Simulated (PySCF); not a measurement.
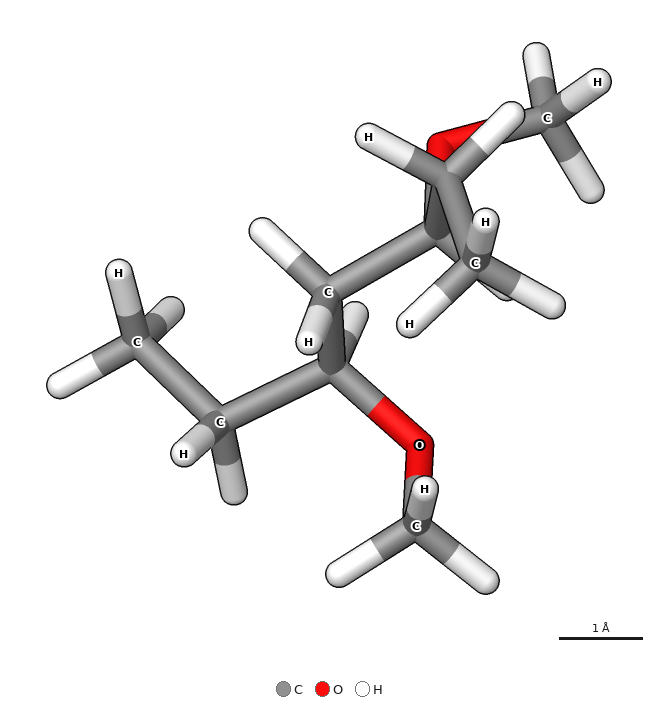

**Figure 1.** The structure (stick view, seen at a tilt). Bond lengths as drawn: C–C 1.52 to 1.54 Å, C–H 1.09 to 1.10 Å and C–O 1.40 to 1.42 Å.

**NMR shielding calculation, with input and output: C₉H₂₀O₂**

- system: C₉H₂₀O₂
- method: GIAO B97-D/6-31G* NMR shielding, non-relativistic, gas phase (PySCF 2.14.0)

The geometry comes from this level: GFN2-xTB. Figures and captions count atoms from 1; the log counts them from 0 in places.

## Output
```
final grid: 230728 points
cycle   1  E = -504.2748236809  dE =  2.460e+00  |g| = 1.690e+00  |ddm| = 5.260e+00
cycle   2  E = -503.5081420467  dE =  7.667e-01  |g| = 2.392e+00  |ddm| = 5.130e+00
cycle   3  E = -505.0013145093  dE = -1.493e+00  |g| = 3.440e-01  |ddm| = 3.836e+00
cycle   4  E = -505.0211359921  dE = -1.982e-02  |g| = 1.462e-01  |ddm| = 4.398e-01
cycle   5  E = -505.0253862787  dE = -4.250e-03  |g| = 2.650e-02  |ddm| = 1.510e-01
cycle   6  E = -505.0255244856  dE = -1.382e-04  |g| = 1.249e-02  |ddm| = 4.051e-02
cycle   7  E = -505.0255618513  dE = -3.737e-05  |g| = 1.576e-03  |ddm| = 1.249e-02
cycle   8  E = -505.0255624238  dE = -5.724e-07  |g| = 6.343e-04  |ddm| = 2.463e-03
cycle   9  E = -505.0255625165  dE = -9.274e-08  |g| = 1.907e-04  |ddm| = 8.051e-04
cycle  10  E = -505.0255625248  dE = -8.273e-09  |g| = 5.331e-05  |ddm| = 2.588e-04
cycle  11  E = -505.0255625249  dE = -1.496e-10  |g| = 4.529e-05  |ddm| = 9.103e-05
cycle  12  E = -505.0255625253  dE = -4.211e-10  |g| = 4.200e-06  |ddm| = 4.727e-05
converged SCF energy = -505.0255625253

GIAO shielding tensors (ppm)
atom      isotropic    diamagn.    paramagn.     s11        s22        s33       span
  0 C      177.333     248.331     -70.998    168.782    173.782    189.435     20.653
  1 C      163.868     246.637     -82.769    148.495    168.093    175.017     26.521
  2 C      112.154     243.778    -131.624     85.574     97.409    153.479     67.906
  3 C      156.313     252.446     -96.133    134.059    153.025    181.855     47.796
  4 C      116.325     241.372    -125.047     86.599    108.065    154.312     67.714
  5 C      161.449     247.009     -85.560    145.615    160.361    178.371     32.756
  6 C      177.288     247.047     -69.760    167.751    174.497    189.615     21.863
  7 O      295.071     391.470     -96.399    258.872    286.993    339.348     80.476
  8 C      143.587     246.790    -103.203    119.569    126.512    184.681     65.112
  9 O      292.134     393.751    -101.617    262.292    273.329    340.781     78.489
 10 C      134.958     244.730    -109.773    101.805    117.480    185.588     83.782
 11 H       31.588      31.850      -0.262     26.974     31.910     35.879      8.905
 12 H       31.320      29.013       2.307     26.980     28.746     38.232     11.251
 13 H       31.657      31.152       0.504     28.182     29.993     36.795      8.612
 14 H       31.215      31.978      -0.763     27.807     30.605     35.232      7.425
 15 H       30.497      31.644      -1.148     25.410     31.051     35.029      9.619
 16 H       28.811      34.604      -5.793     26.952     28.553     30.929      3.977
 17 H       30.589      35.911      -5.322     26.884     32.028     32.855      5.971
 18 H       31.114      35.028      -3.914     26.368     32.335     34.640      8.272
 19 H       28.315      33.399      -5.084     26.274     28.338     30.332      4.057
 20 H       30.637      30.945      -0.308     25.459     31.049     35.401      9.942
 21 H       30.733      32.489      -1.756     26.841     31.652     33.705      6.864
 22 H       31.597      30.241       1.356     27.730     29.921     37.139      9.409
 23 H       31.660      31.129       0.531     26.818     32.115     36.046      9.228
 24 H       31.375      28.503       2.872     26.948     28.850     38.328     11.380
 25 H       29.199      30.385      -1.186     25.685     26.587     35.325      9.641
 26 H       29.165      32.634      -3.469     24.032     29.523     33.939      9.907
 27 H       29.247      30.776      -1.529     24.817     27.944     34.981     10.164
 28 H       29.111      30.632      -1.522     24.791     27.625     34.916     10.125
 29 H       28.848      29.709      -0.861     24.984     26.248     35.312     10.328
 30 H       28.841      29.825      -0.984     24.498     26.960     35.064     10.566
```

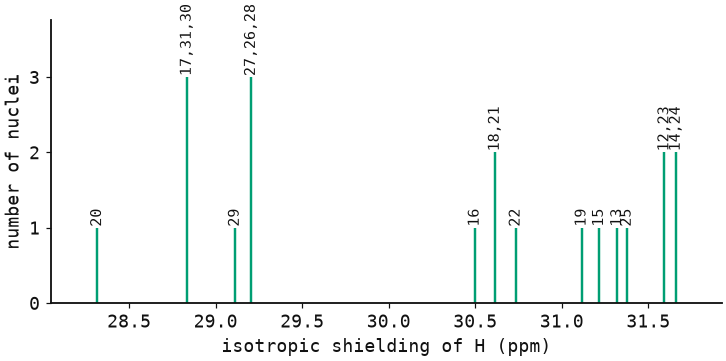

**Figure 2.** Isotropic shieldings of the hydrogen nuclei in this fixed geometry, labelled by atom number; shielding grows to the right, so chemical shift grows to the left. The least shielded is H20 (28.3 ppm), the most shielded H24 (31.7 ppm).

This output came from the following input.

## Input file
```
{"job": {"xc": "B97-D", "basis": "6-31G*", "scf": {"guess": "atom"}, "kind": "nmr", "pop": false}, "charge": 0, "multiplicity": 1}
C     -2.566632     1.827720    -0.293713
C     -2.422748     0.517927     0.470822
C     -1.202031    -0.306089     0.031527
C      0.105807     0.252393     0.597845
C      1.323322    -0.344331    -0.121083
C      2.644531     0.103137     0.524676
C      2.951676    -0.653182     1.810797
O      1.303043    -0.112349    -1.523569
C      1.381088     1.225650    -1.951611
O     -1.301731    -1.647028     0.493556
C     -1.988252    -2.515007    -0.367138
H     -1.724802     2.489575    -0.104558
H     -3.474261     2.343154     0.011837
H     -2.622178     1.641107    -1.364426
H     -2.348106     0.712771     1.542309
H     -3.318269    -0.085820     0.308720
H     -1.143382    -0.308526    -1.067779
H      0.117966     1.339106     0.518116
H      0.155034    -0.018991     1.651457
H      1.251857    -1.436193    -0.058036
H      3.446178    -0.078780    -0.195358
H      2.611427     1.174931     0.734754
H      2.996254    -1.722903     1.621822
H      2.189448    -0.471016     2.563810
H      3.910850    -0.333806     2.212607
H      1.433709     1.183689    -3.038818
H      0.496916     1.804453    -1.663747
H      2.276596     1.728023    -1.573164
H     -1.507090    -2.557944    -1.352445
H     -1.951214    -3.499400     0.096488
H     -3.037031    -2.222785    -0.501068
```

The first line tells a small driver script what to run in PySCF; the rest is the geometry in Å.

Command:
```bash
OMP_NUM_THREADS=1 python <driver script> task.json out
```

## Key numbers

| quantity | value |
| --- | --- |
| outcome | converged |
| total energy | −505.025563 hartree |
| HOMO | −5.26 eV |
| LUMO | 1.77 eV |
| dipole moment | 1.13 D |
| isotropic shielding, C | 112.2 to 177.3 ppm |
| isotropic shielding, O | 292.1 to 295.1 ppm |
| isotropic shielding, H | 28.3 to 31.7 ppm |
| hardware | 1 CPU thread, shared host |
| wall time | 58 s |
| peak memory | 1.3 GiB |

Hardware: one thread of Arm Neoverse V2. The machine was shared with other jobs.
